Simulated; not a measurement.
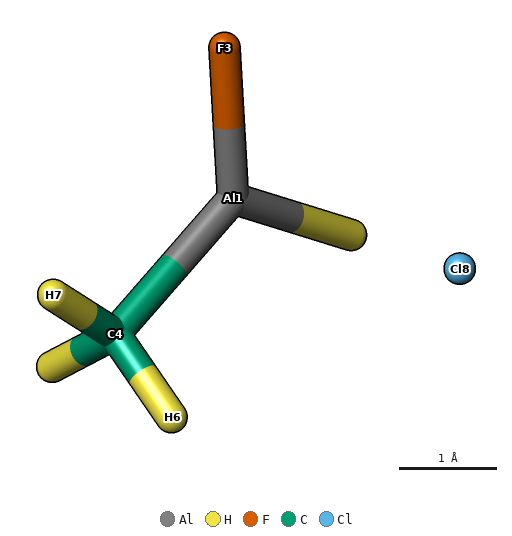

Figure 1. The structure as given in the input (stick view, seen at a tilt; atoms are numbered from 1 in the order of the input). Sticks mark near contacts.

# Geometry relaxation, with input and output: CH4AlClF

- system: CH4AlClF, multiplicity 2
- method: UKS PBE0-D4/cc-pVDZ

The input holds or restrains some coordinates. It belongs to a series of runs on one base structure; here: pulled along the bonds that form and break, towards end A. Figures and captions count atoms from 1; the log counts them from 0 in places.

The input
```yaml
crystal:
  periodic: [false, false, false]
  atoms:
    - { symbol: Al, position_ang: [0.0, 0.0, 0.0] }
    - { symbol: H, position_ang: [0.0, 0.0, 1.81] }
    - { symbol: F, position_ang: [1.4635, 0.0, -0.845] }
    - { symbol: C, position_ang: [-1.706, 0.0, -0.985] }
    - { symbol: H, position_ang: [-2.2662, -0.9305, -0.7558] }
    - { symbol: H, position_ang: [-2.3102, 0.8797, -0.6796] }
    - { symbol: H, position_ang: [-1.5043, 0.0508, -2.0753] }
    - { symbol: Cl, position_ang: [0.0, 0.0, 3.48] }
magnetization:
  spin_polarized: true
  initial_magnetization: 1
basis:
  gaussian: { orbitals: cc-pVDZ }
hamiltonian:
  xc: pbe0
  dispersion: d4
relax:
  f_tol: 0.15
  max_steps: 25
  restrain:
    - { distance: [1, 7], at: 2.57, k: 30.0 }
    - { distance: [0, 1], at: 1.56, k: 30.0 }
```

Run on 2 threads of Arm Neoverse V2, 24 GiB of memory available, shared host.

Launch command:
```bash
dft run input.yaml --threads 2 --pin off --max-ram 3072MiB --backend cpu --events-out ev --progress --plain --runs-dir out
```

What the program printed
```
The last accepted step is kept in [file] (removed where the run ends without a failure and the disk answers)
Engine: dft, aarch64-unknown-linux-gnu
Functional definition: PBE0
  parameter a = 0.25
  parameter kappa = 0.804
  parameter beta = 0.06672455060314922
  exchange = (1 - a)*pbe_x(kappa = kappa, mu = beta*pi^2/3) + a*exact_x
  correlation = pbe_c(beta = beta)
912 factors; integrals over basis functions are off by at most 6.6e-4 eV
mean field evaluation 1: about -22922.2463 eV, gradient 3.8e1 eV
mean field evaluation 2: about -22915.7589 eV, gradient 5.4e1 eV
mean field evaluation 4: about -22928.3959 eV, gradient 2.4e0 eV
mean field evaluation 8: about -22928.4476 eV, gradient 6.2e-2 eV
mean field evaluation 16: about -22928.4476 eV, gradient 1.6e-5 eV
mean field -22928.44760958 eV, -842.6049081922 hartree, gradient 1.6e-5 eV, S^2 0.756081; 0 other end points of the search recorded, 0 dependent functions left out
the calculation of the forces begins
reference -22928.44764201 eV, -842.6049093838 hartree; 25, 24 occupied and 59, 60 virtual orbitals, 912 factors
relax step   1: F+E_penalty+E_count = -22928.54887537 eV  Δ(F+E_penalty+E_count) = +0.000e0 eV  max|allowed force component| = 1.090e0 eV/Å  E_restraint = 13.08750000 eV  max|allowed force component, restraints' pulls added| = 3.362e1 eV/Å  Δτ_max = 0.0000 Å  (30 SCF iters, accepted)
  distance H 1 - Cl 7 = 1.6700 Å
  distance Al 0 - H 1 = 1.8100 Å
these checks for a lower state are left out or cut short: starts, cluster_reference, orbital_swaps, neighbouring_geometries, increment
912 factors; integrals over basis functions are off by at most 3.8e-4 eV
mean field -22928.15841425 eV, -842.5942804596 hartree, gradient 1.5e-5 eV, S^2 0.754295; 0 other end points of the search recorded, 0 dependent functions left out
the calculation of the forces begins
reference -22928.15844683 eV, -842.5942816569 hartree; 25, 24 occupied and 59, 60 virtual orbitals, 912 factors
relax step   2: F+E_penalty+E_count = -22928.25105986 eV  Δ(F+E_penalty+E_count) = +2.978e-1 eV  max|allowed force component| = 9.422e-1 eV/Å  E_restraint = 4.10768177 eV  max|allowed force component, restraints' pulls added| = 1.618e1 eV/Å  Δτ_max = 0.1950 Å  (43 SCF iters, accepted)
  distance H 1 - Cl 7 = 2.0491 Å
  distance Al 0 - H 1 = 1.6097 Å
these checks for a lower state are left out or cut short: starts, cluster_reference, orbital_swaps, neighbouring_geometries, increment
912 factors; integrals over basis functions are off by at most 2.9e-4 eV
mean field evaluation 32: about -22927.9248 eV, gradient 3.2e-5 eV
mean field -22927.92479335 eV, -842.5856950499 hartree, gradient 1.5e-5 eV, S^2 0.752997; 0 other end points of the search recorded, 0 dependent functions left out
the calculation of the forces begins
reference -22927.92482613 eV, -842.5856962548 hartree; 25, 24 occupied and 59, 60 virtual orbitals, 912 factors
relax step   3: F+E_penalty+E_count = -22928.01423991 eV  Δ(F+E_penalty+E_count) = +2.368e-1 eV  max|allowed force component| = 1.745e0 eV/Å  E_restraint = 0.56632727 eV  max|allowed force component, restraints' pulls added| = 5.268e0 eV/Å  Δτ_max = 0.1945 Å  (44 SCF iters, accepted)
  distance H 1 - Cl 7 = 2.3804 Å
  distance Al 0 - H 1 = 1.5174 Å
these checks for a lower state are left out or cut short: starts, cluster_reference, orbital_swaps, neighbouring_geometries, increment
912 factors; integrals over basis functions are off by at most 3.3e-4 eV
mean field -22927.92168379 eV, -842.5855807757 hartree, gradient 4.7e-6 eV, S^2 0.752724; 0 other end points of the search recorded, 0 dependent functions left out
the calculation of the forces begins
reference -22927.92171685 eV, -842.5855819909 hartree; 25, 24 occupied and 59, 60 virtual orbitals, 912 factors
relax step   4: F+E_penalty+E_count = -22928.00794768 eV  Δ(F+E_penalty+E_count) = +6.292e-3 eV  max|allowed force component| = 8.058e-1 eV/Å  E_restraint = 0.00424020 eV  max|allowed force component, restraints' pulls added| = 1.389e-1 eV/Å  Δτ_max = 0.1928 Å  (56 SCF iters, accepted)
  distance H 1 - Cl 7 = 2.5551 Å
  distance Al 0 - H 1 = 1.5679 Å
912 factors; integrals over basis functions are off by at most 3.3e-4 eV
mean field evaluation 64: about -22927.9217 eV, gradient 1.7e-3 eV
```

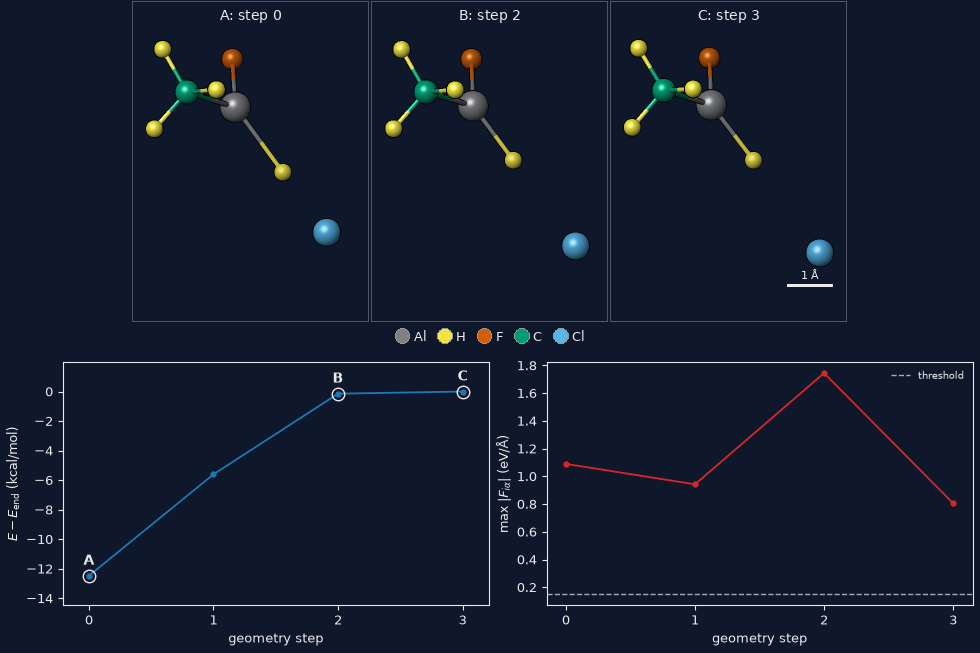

Figure 2. Frames of the restrained relaxation (ball-and-stick view, seen at a tilt) above the curves, on which the letters mark them (the first geometry is step 0 here and step 1 in the log).

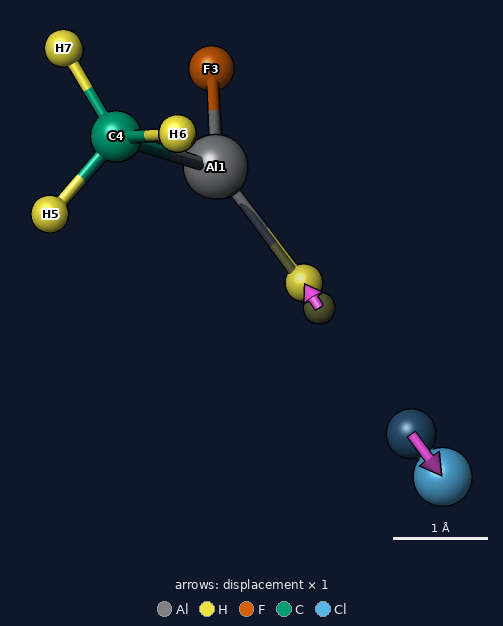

Figure 3. Start (faint) and end (solid) with the displacements as pink arrows, at true length (ball-and-stick view, seen at a tilt). The two geometries are laid on each other by the best rigid fit. The atom that moves furthest after the best rigid fit is Cl8 (0.57 Å). By element the largest moves are Cl 0.57 Å, H 0.32 Å, Al 0.07 Å, C 0.05 Å, F 0.04 Å. Among the contacts that change: Al1–H2 1.810 → 1.568 Å, Al1–C4 1.970 → 1.942 Å, C4–H5 1.110 → 1.103 Å. Among the angles that change: H2–Al1–F3 120.0° → 115.8°, Al1–C4–H7 109.5° → 112.3°, H2–Al1–C4 120.0° → 122.7°. After 3 geometry steps the energy has risen by 12.5 kcal/mol. Largest force component: 1.1 eV/Å at the start, 0.81 eV/Å at the end. (Atoms are counted from 1 in the order of the input.)

```
mean field -22927.92168379 eV, -842.5855807757 hartree, gradient 4.7e-6 eV, S^2 0.752724; 5 other end points of the search recorded, 0 dependent functions left out
the calculation of the forces begins
reference -22927.92171685 eV, -842.5855819909 hartree; 25, 24 occupied and 59, 60 virtual orbitals, 912 factors
Total energy: -22928.00798075 eV, -842.5887521305 hartree
Atom 0 at    -0.014883     0.000930    -0.068700 Å, force    -0.151382    -0.001656    -0.323939 eV/Å
Atom 1 at     0.067904    -0.000282     1.496993 Å, force     0.100258    -0.000536     0.805768 eV/Å
Atom 2 at     1.463164    -0.000782    -0.882628 Å, force     0.107489     0.000100    -0.053631 eV/Å
Atom 3 at    -1.702054     0.001225    -1.031301 Å, force     0.037948     0.008136    -0.101198 eV/Å
Atom 4 at    -2.267786    -0.912744    -0.784736 Å, force    -0.033758     0.008145    -0.008292 eV/Å
Atom 5 at    -2.310555     0.862421    -0.709112 Å, force    -0.036170    -0.010776    -0.010656 eV/Å
Atom 6 at    -1.561122     0.049562    -2.122511 Å, force    -0.025739    -0.003473     0.036685 eV/Å
Atom 7 at     0.002132    -0.000331     4.051295 Å, force     0.001354     0.000061    -0.344737 eV/Å
Dipole moment:    -0.448229     0.000455    -0.301968 e Å
```

Trajectory as extended XYZ (Å, eV, eV/Å), 4 frames, from step=1 to step=4
```
8
Properties=species:S:1:pos:R:3:forces:R:3 step=1 energy=-22928.54888
Al    0.0000    0.0000    0.0000   -0.2999  -0.0015  -0.0420
H     0.0000    0.0000    1.8100    0.1355  -0.0006   0.8756
F     1.4635    0.0000   -0.8450    0.0342  -0.0006   0.1212
C    -1.7060    0.0000   -0.9850    0.0707   0.0227  -0.0559
H    -2.2662   -0.9305   -0.7558    0.0675   0.2933  -0.0419
H    -2.3102    0.8797   -0.6796    0.0791  -0.2935  -0.0653
H    -1.5043    0.0508   -2.0753   -0.0596  -0.0200   0.2981
Cl    0.0000    0.0000    3.4800   -0.0275   0.0001  -1.0898
8
Properties=species:S:1:pos:R:3:forces:R:3 step=2 energy=-22928.25106
Al   -0.0026    0.0000    0.0052   -0.3663  -0.0005  -0.5926
H     0.0023    0.0000    1.6150    0.1762  -0.0009   0.9422
F     1.4622    0.0000   -0.8416   -0.0285  -0.0007   0.1787
C    -1.7044    0.0002   -0.9846    0.2541   0.0162  -0.0124
H    -2.2657   -0.9270   -0.7562    0.0257   0.2164  -0.0325
H    -2.3097    0.8763   -0.6803    0.0321  -0.2139  -0.0467
H    -1.5047    0.0506   -2.0723   -0.0844  -0.0166   0.2063
Cl   -0.0005    0.0000    3.6640   -0.0089   0.0000  -0.6431
8
Properties=species:S:1:pos:R:3:forces:R:3 step=3 energy=-22928.01424
Al   -0.0112    0.0000   -0.0392   -0.2523   0.0002  -1.0565
H     0.0083   -0.0001    1.4781    0.1996  -0.0013   1.7446
F     1.4706    0.0000   -0.8454    0.0857  -0.0009  -0.0295
C    -1.7052    0.0004   -0.9908    0.1497   0.0089  -0.1253
H    -2.2659   -0.9230   -0.7573   -0.0050   0.1330  -0.0426
H    -2.3097    0.8723   -0.6815    0.0028  -0.1311  -0.0469
H    -1.5090    0.0503   -2.0732   -0.1768  -0.0089  -0.0241
Cl   -0.0010    0.0000    3.8585   -0.0037   0.0000  -0.4197
8
Properties=species:S:1:pos:R:3:forces:R:3 step=4 energy=-22928.00795
Al   -0.0149    0.0009   -0.0687   -0.1514  -0.0017  -0.3239
H     0.0679   -0.0003    1.4970    0.1003  -0.0005   0.8058
F     1.4632   -0.0008   -0.8826    0.1075   0.0001  -0.0536
C    -1.7021    0.0012   -1.0313    0.0379   0.0081  -0.1012
H    -2.2678   -0.9127   -0.7847   -0.0338   0.0081  -0.0083
H    -2.3106    0.8624   -0.7091   -0.0362  -0.0108  -0.0107
H    -1.5611    0.0496   -2.1225   -0.0257  -0.0035   0.0367
Cl    0.0021   -0.0003    4.0513    0.0014   0.0001  -0.3447
```

Results in brief

```json
{"quantity": "outcome", "value": "converged under the restraints of the input"}
{"quantity": "total energy", "value": "−22928.0080 eV"}
{"quantity": "mean-field energy", "value": "−22927.9217 eV"}
{"quantity": "⟨S²⟩", "value": "0.753"}
{"quantity": "largest force (length of the vector) at the end, held atoms and coordinates included", "value": "0.812 eV/Å"}
{"quantity": "wall time", "value": "17 s (CPU time 33 s)"}
{"quantity": "peak memory", "value": "0.24 GiB"}
```
